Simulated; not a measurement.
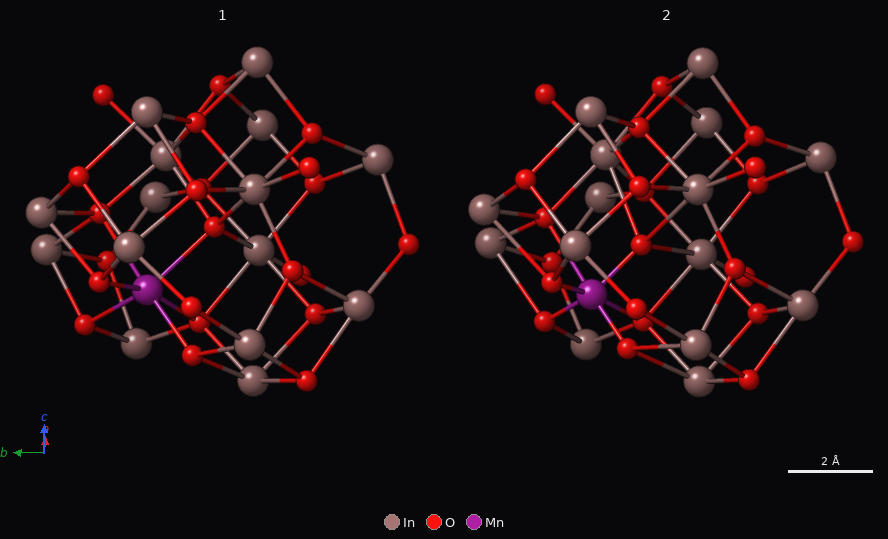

Two geometries of a defect cell of composition In31O48Mn (cell charge +4), drawn at one scale. One is the start of a relaxation, the other its converged end. A ball-and-stick model of the atoms within 5.0 Å of the atom that moves most (axes of the cell of the calculation (origin shifted)), seen from a free direction.

Theory: DFT, PBEsol, PAW, plane waves. Set-up: plane-wave cutoff 420 eV; k-point mesh 1 × 1 × 1; mesh shifted by (0.25, 0.25, 0.25); collinear spin; atoms relaxed in a fixed cell; force threshold 0.03 eV/Å; at most 80 steps.

**Which one is relaxed?**

Structure 2 is the relaxed one. The atoms of the start lie slightly off their symmetric places, so part of the fall in energy undoes that. The energy falls by 3.343 eV per cell of the calculation in 10 geometry steps. Largest force component: 1.8 eV/Å at the start, 0.0055 eV/Å at the end. An O atom moves most: 0.64 Å along [−3 3 −2]. Largest moves by element: O 0.64 Å, Mn 0.22 Å, In 0.16 Å. The cell doesn't change. Among the contacts that change: Mn–O 2.207 → 1.681 Å, Mn–O 2.183 → 1.682 Å, In–O 2.145 → 2.595 Å, Mn–O 2.148 → 1.700 Å. Among the angles between lasting bonds that change: In–O–In 123.6° → 106.1°, O–In–O 80.6° → 63.2°, O–In–O 80.1° → 63.1°. The program noted that the starting moments weren't kept. Cost: 53 s on 1 × NVIDIA GB300 Max-Q with 8 threads of Arm Neoverse-V2, peak memory 2.3 GiB.

Limits of the set-up: the cell is charged, on a uniform background, and energies carry no finite-size correction.
